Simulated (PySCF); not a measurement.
# A workflow on CH8BN (SMILES [BH3-][NH2+]C)

Wanted: a transition-state search (HF/6-31G), then vibrational wavenumbers, then a reaction path (HF/6-31G), then the energy (HF/6-31G), then a single-point energy (CCSD(T)/cc-pVDZ), then a single-point energy of CH8BN. Input form: a Python script.

The calculation is run with PySCF 2.14.0.

### 1 The molecule

CH8BN: 11 atoms, total charge 0, spin state singlet. As SMILES, `[BH3-][NH2+]C`. The run starts from this shape.

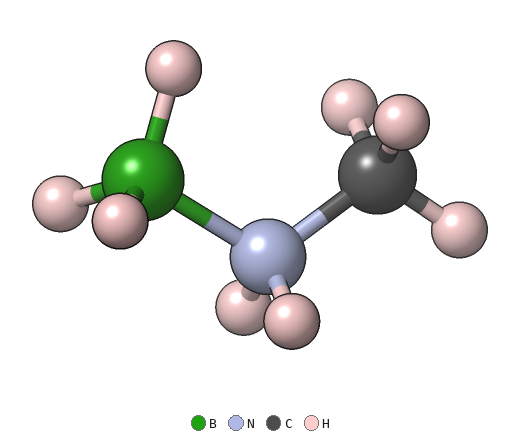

The structure, seen from a chosen angle (boron green, nitrogen light blue, carbon dark grey, hydrogen pink).

### 2 A saddle-point search at HF/6-31G (sfX2C) (run 1)

Input file calc.py:

```python
from pyscf import gto, scf
from pyscf.geomopt.geometric_solver import kernel as optimise

mol = gto.M(
    atom='''
B     -0.828400     1.032000    -0.205100
N     -0.349500    -0.497500     0.070800
C      1.107800    -0.661100     0.155200
H     -1.521397     1.332345     0.745168
H     -1.442642     0.994312    -1.251706
H      0.194237     1.682871    -0.275521
H     -0.783500    -0.815200     0.932300
H     -0.721000    -1.084700    -0.669900
H      1.475700    -0.024100     0.957600
H      1.543500    -0.317100    -0.781300
H      1.389800    -1.699400     0.341100
''',
    basis='6-31g',
    max_memory=1860,
    cart=True,
    verbose=3,
)

hf = scf.RHF(mol)
hf = hf.x2c()
converged, mol_eq = optimise(hf, maxsteps=60, transition=True, hessian=True)
print('converged:', converged)
print(mol_eq.tostring())

hf.reset(mol_eq)
mol = mol_eq
hf.kernel()
etot = hf.e_tot
print('Final energy', etot)
```

The run is started by

```
$ OMP_NUM_THREADS=1 python calc.py
```

Standard output:

```text
converged SCF energy = -121.632856034862

maxiter                   60
transition                True
----------------------------------------------------------
 Transition state optimization requested.
Custom engine selected.
Requested bond order-based connectivity but it is not available in the current engine
Bonds will be generated from interatomic distances less than 1.20 times sum of covalent radii
33 internal coordinates being used (instead of 33 Cartesians)
Internal coordinate system (atoms numbered from 1):
Distance 1-2
Distance 1-4
Distance 1-5
Distance 1-6
Distance 2-3
Distance 2-7
Distance 2-8
Distance 3-9
Distance 3-10
Distance 3-11
Angle 2-1-4
Angle 2-1-5
Angle 2-1-6
Angle 4-1-5
Angle 4-1-6
Angle 5-1-6
Angle 1-2-3
Angle 1-2-7
Angle 1-2-8
Angle 3-2-7
Angle 3-2-8
Angle 7-2-8
Angle 2-3-9
Angle 2-3-10
Angle 2-3-11
Angle 9-3-10
Angle 9-3-11
Angle 10-3-11
Dihedral 4-1-2-3
Dihedral 4-1-2-7
Dihedral 4-1-2-8
Dihedral 5-1-2-3
Dihedral 5-1-2-7
Dihedral 5-1-2-8
Dihedral 6-1-2-3
Dihedral 6-1-2-7
Dihedral 6-1-2-8
Dihedral 1-2-3-9
Dihedral 1-2-3-10
Dihedral 1-2-3-11
Dihedral 7-2-3-9
Dihedral 7-2-3-10
Dihedral 7-2-3-11
Dihedral 8-2-3-9
Dihedral 8-2-3-10
Dihedral 8-2-3-11
Translation-X 1-11
Translation-Y 1-11
Translation-Z 1-11
Rotation-A 1-11
Rotation-B 1-11
Rotation-C 1-11
> ===== Optimization Info: ====
> Job type: Transition state optimization
> Maximum number of optimization cycles: 60
> Initial / maximum trust radius (Angstrom): 0.010 / 0.030
> Convergence Criteria:
> Will converge when all 5 criteria are reached:
>  |Delta-E| < 1.00e-06
>  RMS-Grad  < 3.00e-04
>  Max-Grad  < 4.50e-04
>  RMS-Disp  < 1.20e-03
>  Max-Disp  < 1.80e-03
> === End Optimization Info ===

Geometry optimization cycle 1
Cartesian coordinates (Angstrom)
 Atom        New coordinates             dX        dY        dZ
   B  -0.828400   1.032000  -0.205100    0.000000  0.000000  0.000000
   N  -0.349500  -0.497500   0.070800    0.000000  0.000000  0.000000
   C   1.107800  -0.661100   0.155200   -0.000000  0.000000 -0.000000
   H  -1.521397   1.332345   0.745168    0.000000  0.000000  0.000000
   H  -1.442642   0.994312  -1.251706    0.000000  0.000000  0.000000
   H   0.194237   1.682871  -0.275521   -0.000000 -0.000000  0.000000
   H  -0.783500  -0.815200   0.932300    0.000000  0.000000  0.000000
   H  -0.721000  -1.084700  -0.669900    0.000000  0.000000  0.000000
   H   1.475700  -0.024100   0.957600    0.000000  0.000000  0.000000
   H   1.543500  -0.317100  -0.781300    0.000000  0.000000  0.000000
   H   1.389800  -1.699400   0.341100    0.000000  0.000000  0.000000

WARN: Mole.unit (angstrom) is changed to Bohr

converged SCF energy = -121.632856034765
--------------- sfX2C1eRHF_Scanner gradients ---------------
         x                y                z
0 B     0.0059858758    -0.0176325341     0.0034756558
1 N     0.0093737261     0.0367601370    -0.0059421849
2 C    -0.0155476509    -0.0011122157    -0.0003481983
3 H    -0.0006880247    -0.0019921496     0.0023038518
4 H    -0.0004976218    -0.0027914085    -0.0016444836
5 H     0.0043277359    -0.0014124400     0.0003611860
6 H    -0.0042604108    -0.0054356168     0.0096789162
7 H    -0.0035844499    -0.0083864809    -0.0076717042
8 H     0.0012689380     0.0053887588     0.0059776274
9 H     0.0018153042     0.0031664128    -0.0073618005
10 H     0.0018065782    -0.0065524631     0.0011711344
----------------------------------------------
cycle 1: E = -121.632856035  dE = -121.633  norm(grad) = 0.0508195
>> Using Hessian data provided via params...
>> Initial Cartesian Hessian Eigenvalues
Hessian Eigenvalues:  -9.500e-04 -7.387e-04 -5.782e-04 -4.696e-09 -2.176e-09  4.286e-10  1.327e-03
 6.817e-03  1.435e-02  3.375e-02  5.243e-02  5.560e-02    .....    9.266e-01  1.017e+00  1.183e+00

== Summary of harmonic free energy analysis ==
Note: Rotational symmetry is set to 1 regardless of true symmetry
1 Imaginary Frequencies (cm^-1): 134.209i
Note: Free energy does not include contribution from imaginary mode(s)

Free energy contributions calculated at @ 300.00 K:
Zero-point vibrational energy:                                   66.3549 kcal/mol
H   (Trans + Rot + Vib = Tot):   1.4904 +   0.8942 +   0.5802 =   2.9648 kcal/mol
S   (Trans + Rot + Vib = Tot):  37.3877 +  22.7241 +   2.6815 =  62.7934 cal/mol/K
TS  (Trans + Rot + Vib = Tot):  11.2163 +   6.8172 +   0.8045 =  18.8380 kcal/mol

Ground State Electronic Energy    : E0                        =  -121.63285603 au (    -76325.7695 kcal/mol)
Free Energy Correction (Harmonic) : ZPVE + [H-TS]_T,R,V       =     0.08044777 au (        50.4817 kcal/mol)
Gibbs Free Energy (Harmonic)      : E0 + ZPVE + [H-TS]_T,R,V  =  -121.55240826 au (    -76275.2878 kcal/mol)

Step    0 : Gradient = 1.532e-02/3.840e-02 (rms/max) Energy = -121.6328560348
Hessian Eigenvalues:  -2.367e-03 -5.088e-08 -2.469e-08  4.693e-09  1.968e-05  4.066e-05  4.406e-05
 3.340e-03  3.398e-02  4.700e-02  4.711e-02  4.992e-02    .....    4.102e-01  4.618e-01  4.636e-01

Geometry optimization cycle 2
Cartesian coordinates (Angstrom)
 Atom        New coordinates             dX        dY        dZ
   B  -0.834748   1.038905  -0.206574   -0.006348  0.006905 -0.001474
   N  -0.347906  -0.502528   0.071728    0.001594 -0.005028  0.000928
   C   1.114099  -0.667350   0.156488    0.006299 -0.006250  0.001288
   H  -1.528103   1.340190   0.741866   -0.006706  0.007845 -0.003302
   H  -1.449425   1.003040  -1.251798   -0.006783  0.008728 -0.000092
   H   0.182022   1.695913  -0.278146   -0.012215  0.013042 -0.002625
   H  -0.780048  -0.817567   0.929130    0.003452 -0.002367 -0.003170
   H  -0.717877  -1.085905  -0.665764    0.003123 -0.001205  0.004136
   H   1.482850  -0.033642   0.956035    0.007150 -0.009542 -0.001565
   H   1.550336  -0.325604  -0.776201    0.006836 -0.008504  0.005099
   H   1.393398  -1.703025   0.341878    0.003598 -0.003625  0.000778
converged SCF energy = -121.633964897958
--------------- sfX2C1eRHF_Scanner gradients ---------------
         x                y                z
0 B     0.0050299502    -0.0151083927     0.0029795918
1 N     0.0045313347     0.0289899369    -0.0048111142
2 C    -0.0106182429    -0.0015112199    -0.0001051015
3 H    -0.0006425792    -0.0011291403     0.0017072998
4 H    -0.0004902886    -0.0017468542    -0.0013568613
5 H     0.0031503433    -0.0007304814     0.0002001170
6 H    -0.0024729022    -0.0043088275     0.0057140740
7 H    -0.0020863987    -0.0059920651    -0.0041608700
8 H     0.0009113160     0.0036990679     0.0038957139
9 H     0.0012697206     0.0022392641    -0.0048562147
10 H     0.0014177467    -0.0044012878     0.0007933652
----------------------------------------------
cycle 2: E = -121.633964898  dE = -0.00110886  norm(grad) = 0.0384529
Step    1 : Displace = 1.017e-02/1.806e-02 (rms/max) Trust = 1.000e-02 (=) Grad = 1.159e-02/2.973e-02 (rms/max) E (change) = -121.6339648980 (-1.109e-03) Quality = 0.999
Hessian Eigenvalues:  -2.367e-03 -5.088e-08 -2.469e-08  4.693e-09  1.968e-05  4.066e-05  4.406e-05
 3.340e-03  3.398e-02  4.699e-02  4.711e-02  4.996e-02    .....    4.096e-01  4.618e-01  4.652e-01

Geometry optimization cycle 3
Cartesian coordinates (Angstrom)
 Atom        New coordinates             dX        dY        dZ
   B  -0.844113   1.051434  -0.209183   -0.009365  0.012529 -0.002609
   N  -0.344538  -0.511663   0.073374    0.003368 -0.009135  0.001646
   C   1.123073  -0.676199   0.158355    0.008974 -0.008849  0.001867
   H  -1.537117   1.351311   0.737482   -0.009014  0.011122 -0.004384
   H  -1.458915   1.015397  -1.251992   -0.009491  0.012357 -0.000194
   H   0.165160   1.714811  -0.282097   -0.016862  0.018898 -0.003952
   H  -0.775860  -0.821536   0.926574    0.004188 -0.003969 -0.002556
   H  -0.713909  -1.088836  -0.661755    0.003968 -0.002931  0.004009
   H   1.492302  -0.046500   0.954594    0.009452 -0.012858 -0.001441
   H   1.559530  -0.337258  -0.769836    0.009193 -0.011654  0.006366
   H   1.398986  -1.708534   0.343125    0.005587 -0.005509  0.001247
converged SCF energy = -121.63505380176
--------------- sfX2C1eRHF_Scanner gradients ---------------
         x                y                z
0 B     0.0035031394    -0.0106547911     0.0021003679
1 N    -0.0003101124     0.0179821963    -0.0031129283
2 C    -0.0042896694    -0.0017140871     0.0001504891
3 H    -0.0004551468    -0.0000905405     0.0007777668
4 H    -0.0003643513    -0.0004051251    -0.0007899293
5 H     0.0014184630     0.0000361494     0.0000064248
6 H    -0.0005797705    -0.0029097814     0.0013849288
7 H    -0.0005105414    -0.0032177612    -0.0003919651
8 H     0.0003834428     0.0015599849     0.0012931230
9 H     0.0005066974     0.0010543408    -0.0017185192
10 H     0.0006978492    -0.0016405851     0.0003002416
----------------------------------------------
cycle 3: E = -121.635053802  dE = -0.0010889  norm(grad) = 0.022843
Step    2 : Displace = 1.445e-02/2.564e-02 (rms/max) Trust = 1.414e-02 (+) Grad = 6.887e-03/1.825e-02 (rms/max) E (change) = -121.6350538018 (-1.089e-03) Quality = 0.985
Hessian Eigenvalues:  -2.366e-03 -5.088e-08 -2.469e-08  4.693e-09  1.968e-05  4.066e-05  4.406e-05
 3.340e-03  3.398e-02  4.700e-02  4.711e-02  5.011e-02    .....    4.093e-01  4.618e-01  4.660e-01

Geometry optimization cycle 4
Cartesian coordinates (Angstrom)
 Atom        New coordinates             dX        dY        dZ
   B  -0.856078   1.074501  -0.213881   -0.011965  0.023067 -0.004698
   N  -0.337542  -0.530170   0.076745    0.006996 -0.018507  0.003371
   C   1.132360  -0.686012   0.160382    0.009287 -0.009813  0.002027
   H  -1.546411   1.358018   0.735700   -0.009294  0.006707 -0.001781
   H  -1.468830   1.022798  -1.253347   -0.009915  0.007401 -0.001356
   H   0.151258   1.733304  -0.285629   -0.013902  0.018492 -0.003532
   H  -0.775644  -0.818668   0.930289    0.000216  0.002868  0.003715
   H  -0.713327  -1.087625  -0.666044    0.000582  0.001211 -0.004289
   H   1.500057  -0.058990   0.956027    0.007755 -0.012490  0.001433
   H   1.567272  -0.349399  -0.766418    0.007742 -0.012142  0.003418
   H   1.411484  -1.715328   0.344818    0.012498 -0.006794  0.001693
converged SCF energy = -121.635805047398
--------------- sfX2C1eRHF_Scanner gradients ---------------
         x                y                z
0 B     0.0008067516    -0.0023665598     0.0004298557
1 N    -0.0007433427     0.0028246916    -0.0005030787
2 C     0.0000308580    -0.0001178133     0.0000221285
3 H    -0.0000146485     0.0000669047    -0.0000350666
4 H    -0.0000131481     0.0000722647     0.0000129760
5 H    -0.0000602527     0.0000131642    -0.0000049647
6 H    -0.0000455053    -0.0002473777     0.0000991319
7 H    -0.0000422120    -0.0002673409    -0.0000189931
8 H     0.0000334481     0.0000518151     0.0000615573
9 H     0.0000391880     0.0000288762    -0.0000741438
10 H     0.0000088635    -0.0000586249     0.0000105976
----------------------------------------------
cycle 4: E = -121.635805047  dE = -0.000751246  norm(grad) = 0.00392647
Step    3 : Displace = 1.598e-02/2.642e-02 (rms/max) Trust = 2.000e-02 (+) Grad = 1.184e-03/2.964e-03 (rms/max) E (change) = -121.6358050474 (-7.512e-04) Quality = 0.871
Hessian Eigenvalues:  -2.366e-03 -5.088e-08 -2.469e-08  4.693e-09  1.968e-05  4.066e-05  4.408e-05
 3.340e-03  3.398e-02  4.698e-02  4.712e-02  4.962e-02    .....    4.093e-01  4.618e-01  4.656e-01

Geometry optimization cycle 5
Cartesian coordinates (Angstrom)
 Atom        New coordinates             dX        dY        dZ
   B  -0.858788   1.080976  -0.215110   -0.002710  0.006475 -0.001228
   N  -0.336105  -0.534554   0.077551    0.001437 -0.004385  0.000805
   C   1.133345  -0.687832   0.160734    0.000984 -0.001821  0.000352
   H  -1.548226   1.359517   0.736096   -0.001816  0.001499  0.000396
   H  -1.470599   1.024064  -1.254414   -0.001769  0.001266 -0.001067
   H   0.150425   1.736400  -0.286203   -0.000833  0.003096 -0.000574
   H  -0.775485  -0.819768   0.931187    0.000159 -0.001100  0.000898
   H  -0.713131  -1.089015  -0.666438    0.000196 -0.001390 -0.000394
   H   1.500459  -0.060315   0.956192    0.000403 -0.001325  0.000165
   H   1.567675  -0.350578  -0.766046    0.000403 -0.001179  0.000372
   H   1.415056  -1.716458   0.345092    0.003572 -0.001130  0.000274
converged SCF energy = -121.635838542797
--------------- sfX2C1eRHF_Scanner gradients ---------------
         x                y                z
0 B     0.0001384479    -0.0004187295     0.0000749846
1 N    -0.0001492461     0.0004043622    -0.0000738797
2 C     0.0000296728     0.0000005427     0.0000012308
3 H    -0.0000012569    -0.0000020209    -0.0000004816
4 H    -0.0000021072    -0.0000006986     0.0000005394
5 H    -0.0000070418     0.0000100355    -0.0000015451
6 H    -0.0000131356     0.0000082042     0.0000197213
7 H    -0.0000113173     0.0000016620    -0.0000215863
8 H     0.0000093950     0.0000040253     0.0000104107
9 H     0.0000102219     0.0000005363    -0.0000106035
10 H    -0.0000036326    -0.0000079191     0.0000012094
----------------------------------------------
cycle 5: E = -121.635838543  dE = -3.34954e-05  norm(grad) = 0.00062781
Step    4 : Displace = 3.314e-03/7.173e-03 (rms/max) Trust = 2.828e-02 (+) Grad = 1.893e-04/4.474e-04 (rms/max) E (change) = -121.6358385428 (-3.350e-05) Quality = 0.842
Hessian Eigenvalues:  -2.366e-03 -5.075e-08 -2.469e-08  4.693e-09  1.968e-05  4.066e-05  4.512e-05
 3.341e-03  3.398e-02  4.692e-02  4.711e-02  4.887e-02    .....    4.091e-01  4.618e-01  4.655e-01

Geometry optimization cycle 6
Cartesian coordinates (Angstrom)
 Atom        New coordinates             dX        dY        dZ
   B  -0.859744   1.082055  -0.215334   -0.000956  0.001079 -0.000224
   N  -0.335689  -0.535603   0.077741    0.000416 -0.001049  0.000190
   C   1.133725  -0.687745   0.160744    0.000381  0.000087  0.000010
   H  -1.549028   1.359545   0.736176   -0.000802  0.000028  0.000079
   H  -1.471334   1.024044  -1.254601   -0.000735 -0.000020 -0.000187
   H   0.149748   1.736910  -0.286296   -0.000676  0.000510 -0.000093
   H  -0.775040  -0.820670   0.931402    0.000445 -0.000902  0.000214
   H  -0.712668  -1.089931  -0.666327    0.000464 -0.000916  0.000111
   H   1.500480  -0.059926   0.956119    0.000020  0.000389 -0.000073
   H   1.567712  -0.350147  -0.766062    0.000037  0.000431 -0.000016
   H   1.416465  -1.716097   0.345080    0.001409  0.000361 -0.000012
converged SCF energy = -121.635839634708
--------------- sfX2C1eRHF_Scanner gradients ---------------
         x                y                z
0 B     0.0000069412    -0.0000193280     0.0000033248
1 N    -0.0000040540     0.0000091255    -0.0000015568
2 C     0.0000025343     0.0000033614    -0.0000004792
3 H     0.0000012829    -0.0000030259    -0.0000002449
4 H     0.0000011925    -0.0000026045     0.0000013203
5 H    -0.0000022199     0.0000000594    -0.0000000305
6 H    -0.0000031512     0.0000077897     0.0000039570
7 H    -0.0000028149     0.0000058526    -0.0000065075
8 H     0.0000003108    -0.0000008782    -0.0000001916
9 H     0.0000002950    -0.0000006939     0.0000005092
10 H    -0.0000003166     0.0000003418    -0.0000001008
----------------------------------------------
cycle 6: E = -121.635839635  dE = -1.09191e-06  norm(grad) = 2.74114e-05
Step    5 : Displace = 7.392e-04/1.530e-03 (rms/max) Trust = 3.000e-02 (+) Grad = 8.265e-06/2.080e-05 (rms/max) E (change) = -121.6358396347 (-1.092e-06) Quality = 0.951
Hessian Eigenvalues:  -2.366e-03 -5.075e-08 -2.469e-08  4.693e-09  1.970e-05  4.066e-05  1.786e-04
 3.341e-03  3.398e-02  4.702e-02  4.712e-02  4.929e-02    .....    4.091e-01  4.618e-01  4.654e-01

Geometry optimization cycle 7
Cartesian coordinates (Angstrom)
 Atom        New coordinates             dX        dY        dZ
   B  -0.859192   1.082586  -0.215386    0.000552  0.000532 -0.000053
   N  -0.335970  -0.535482   0.077673   -0.000282  0.000121 -0.000068
   C   1.133357  -0.688340   0.160844   -0.000369 -0.000595  0.000099
   H  -1.548448   1.360358   0.736059    0.000581  0.000813 -0.000116
   H  -1.470663   1.024944  -1.254742    0.000671  0.000900 -0.000141
   H   0.150692   1.736859  -0.286161    0.000943 -0.000051  0.000136
   H  -0.775555  -0.820415   0.931256   -0.000515  0.000255 -0.000145
   H  -0.713120  -1.089600  -0.666462   -0.000453  0.000330 -0.000135
   H   1.500319  -0.060743   0.956298   -0.000160 -0.000817  0.000180
   H   1.567618  -0.350893  -0.765889   -0.000094 -0.000745  0.000172
   H   1.415586  -1.716839   0.345152   -0.000879 -0.000742  0.000071
converged SCF energy = -121.635839638801
--------------- sfX2C1eRHF_Scanner gradients ---------------
         x                y                z
0 B    -0.0000001016    -0.0000004647     0.0000000574
1 N    -0.0000003863    -0.0000027295     0.0000004338
2 C     0.0000000315     0.0000012188    -0.0000002077
3 H     0.0000001529    -0.0000004019    -0.0000000098
4 H     0.0000001489    -0.0000003455     0.0000001304
5 H     0.0000000744     0.0000000842     0.0000000079
6 H    -0.0000001740     0.0000017771     0.0000001951
7 H    -0.0000001593     0.0000015789    -0.0000007410
8 H     0.0000001754    -0.0000002299    -0.0000001111
9 H     0.0000001693    -0.0000001393     0.0000001971
10 H     0.0000000687    -0.0000003482     0.0000000478
----------------------------------------------
cycle 7: E = -121.635839639  dE = -4.09352e-09  norm(grad) = 4.06297e-06
Step    6 : Displace = 5.745e-05/8.595e-05 (rms/max) Trust = 3.000e-02 (=) Grad = 1.225e-06/2.791e-06 (rms/max) E (change) = -121.6358396388 (-4.094e-09) Quality = 0.979
Hessian Eigenvalues:  -2.366e-03 -5.075e-08 -2.469e-08  4.693e-09  1.970e-05  4.066e-05  1.786e-04
 3.341e-03  3.398e-02  4.702e-02  4.712e-02  4.929e-02    .....    4.091e-01  4.618e-01  4.654e-01
Converged! =D

converged: True
B          -0.85919227        1.08258648       -0.21538628
N          -0.33597024       -0.53548239        0.07767287
C           1.13335657       -0.68833975        0.16084360
H          -1.54844769        1.36035807        0.73605935
H          -1.47066277        1.02494389       -1.25474188
H           0.15069160        1.73685869       -0.28616088
H          -0.77555467       -0.82041507        0.93125624
H          -0.71312041       -1.08960017       -0.66646211
H           1.50031925       -0.06074271        0.95629829
H           1.56761812       -0.35089256       -0.76588940
H           1.41558585       -1.71683896        0.34515151
converged SCF energy = -121.635839638802
Final energy -121.6358396388019
```

Wall time 47 s (1 thread of Arm Neoverse V1, shared host); peak memory 0.17 GiB.

Step by step:

```
step  energy from the first frame kept (eV)  largest force (eV/Å)
   0                                 0.0000                1.9746
   1                                -0.0302                1.5290
   2                                -0.0598                0.9386
   3                                -0.0802                0.1524
   4                                -0.0812                0.0230
   5                                -0.0812                0.0011
   6                                -0.0812                0.0001
```

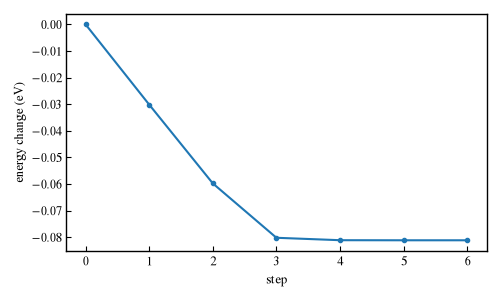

Energy along the run.

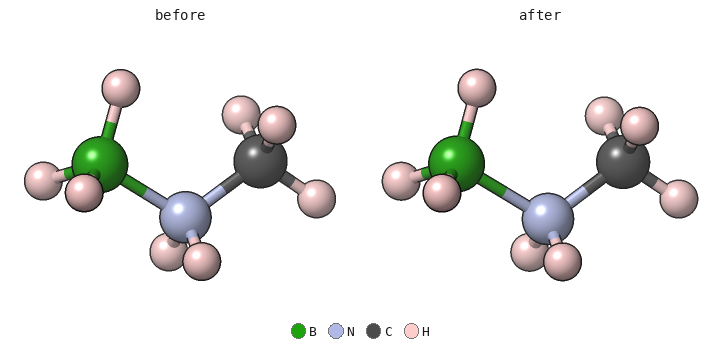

Before and after, at one scale.

After the run. Bond lengths: B1–N2 1.726 Å, N2–C3 1.480 Å, B1–H4 1.207 Å, B1–H5 1.207 Å, B1–H6 1.205 Å, N2–H7 1.002 Å, N2–H8 1.002 Å, C3–H9 1.078 Å, C3–H10 1.078 Å, C3–H11 1.082 Å. Some angles: B1–N2–C3 114.0°, B1–N2–H7 106.2°, B1–N2–H8 106.2°, C3–N2–H7 111.0°, C3–N2–H8 111.0°, N2–B1–H4 104.8°, N2–B1–H5 104.8°, N2–B1–H6 105.4°, N2–C3–H9 108.6°, N2–C3–H10 108.6°.

(Continued in part 2 of 4.)
